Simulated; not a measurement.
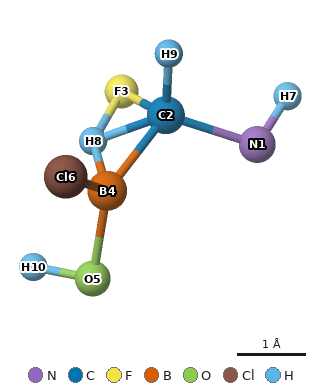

This is the input geometry for a relaxation of CH4BClFNO. A ball-and-stick model, seen from a free direction.

The run was meant to prepare an end point of a later path (hydrogen shift) calculation, from a guessed geometry; whether the relaxed structure still is that end point isn't judged here.

Theory: RKS r2SCAN/cc-pVDZ.

Input file:
```yaml
crystal:
  periodic: [false, false, false]
  atoms:
    - { symbol: "N", position_ang: [0.12, -1.4622, -0.5344] }
    - { symbol: C, position_ang: [0.4014, -0.3444, 0.3803] }
    - { symbol: F, position_ang: [1.6967, 0.0226, 0.1995] }
    - { symbol: B, position_ang: [-0.4404, 0.9389, 0.0934] }
    - { symbol: O, position_ang: [-0.4821, 1.5693, -1.2294] }
    - { symbol: Cl, position_ang: [-1.6361, 1.5892, 1.4103] }
    - { symbol: H, position_ang: [0.7765, -2.1951, -0.383] }
    - { symbol: H, position_ang: [0.70858, 0.77164, 0.23754] }
    - { symbol: H, position_ang: [0.2604, -0.6661, 1.4711] }
    - { symbol: H, position_ang: [0.2195, 2.2724, -1.1076] }
basis:
  gaussian: { orbitals: cc-pVDZ }
hamiltonian:
  xc: r2scan
relax:
  f_tol: 0.02
  max_steps: 50
```

Launched with:
```bash
dft run input.yaml --threads 2 --pin off --max-ram 3072MiB --backend cpu --events-out ev --progress --plain --runs-dir out
```

Where does the relaxation end?

Answer. The largest move after the best rigid fit is that of Cl6, 1.96 Å. Largest moves by element: Cl 1.96 Å, H 1.93 Å, N 1.50 Å, F 1.14 Å, C 0.80 Å, O 0.72 Å. Among the contacts that change: B4–H8 1.170 → 2.789 Å, N1–B4 2.544 → 1.425 Å, C2–B4 1.561 → 2.474 Å, F3–H8 1.241 → 2.008 Å. New bonds form: N1–B4 (2.54 → 1.42 Å). Bonds break: B4–H8 (1.17 → 2.79 Å), C2–B4 (1.56 → 2.47 Å). Bond angles that change, for instance: F3–C2–H8 58.3° → 104.8°, N1–C2–H8 134.5° → 111.6°, B4–O5–H10 99.9° → 110.6°. Among other motions, groups turn about B4–O5 by about 105°. After 27 geometry steps the energy has fallen by 226.7 kcal/mol. Largest force component: 9.9 eV/Å at the start, 0.011 eV/Å at the end.

History of the run:

| step | E − E(0), kcal/mol | largest force component, eV/Å |
| --- | --- | --- |
| 0 | 0.00 | 9.9123 |
| 1 | -55.06 | 5.6062 |
| 2 | -86.61 | 2.4774 |
| 3 | -101.56 | 1.9000 |
| 4 | -112.06 | 1.3744 |
| 5 | -120.59 | 1.6518 |
| 6 | -132.26 | 2.0265 |
| 7 | -151.79 | 1.9845 |
| 8 | -173.35 | 2.0378 |
| 9 | -176.80 | 7.0542 |
| 10 | -197.02 | 2.0517 |
| 11 | -206.73 | 1.1653 |
| 12 | -209.59 | 1.5719 |
| 13 | -212.73 | 0.6602 |
| 14 | -215.39 | 0.4484 |
| 15 | -218.02 | 0.3555 |
| 16 | -220.67 | 0.2905 |
| 17 | -223.02 | 0.4411 |
| 18 | -223.75 | 1.5009 |
| 19 | -225.33 | 0.8099 |
| 20 | -225.52 | 0.9545 |
| 21 | -226.33 | 0.5158 |
| 22 | -226.59 | 0.1795 |
| 23 | -226.64 | 0.1619 |
| 24 | -226.72 | 0.0506 |
| 25 | -226.74 | 0.0351 |
| 26 | -226.75 | 0.0403 |
| 27 | -226.75 | 0.0111 |

The structure at the end:

```xyz
10

N    -0.2131   -0.3267    0.3870
C     1.2019   -0.3001    0.3719
F     1.6946   -0.0730   -0.9406
B    -0.9756    0.7858   -0.0729
O    -0.4090    1.9065   -0.5931
Cl   -2.7509    0.7174    0.0571
H    -0.6546   -1.2327    0.4906
H     1.5986    0.5378    0.9703
H     1.6224   -1.2532    0.7230
H     0.5102    1.7344   -0.8555
```

After the run, drawn alike:

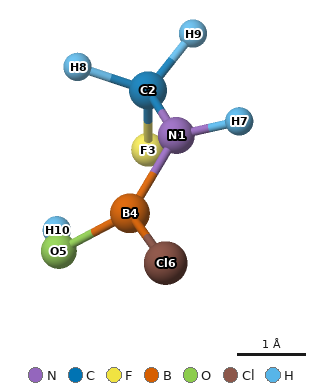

Timing: the r2SCAN/cc-pVDZ relaxation behind this (10 atoms in its input) needed 67 s on 2 threads of Intel Xeon 6975P-C (Granite Rapids), with a peak memory of 0.27 GiB. The host was shared, and the program was a development build.
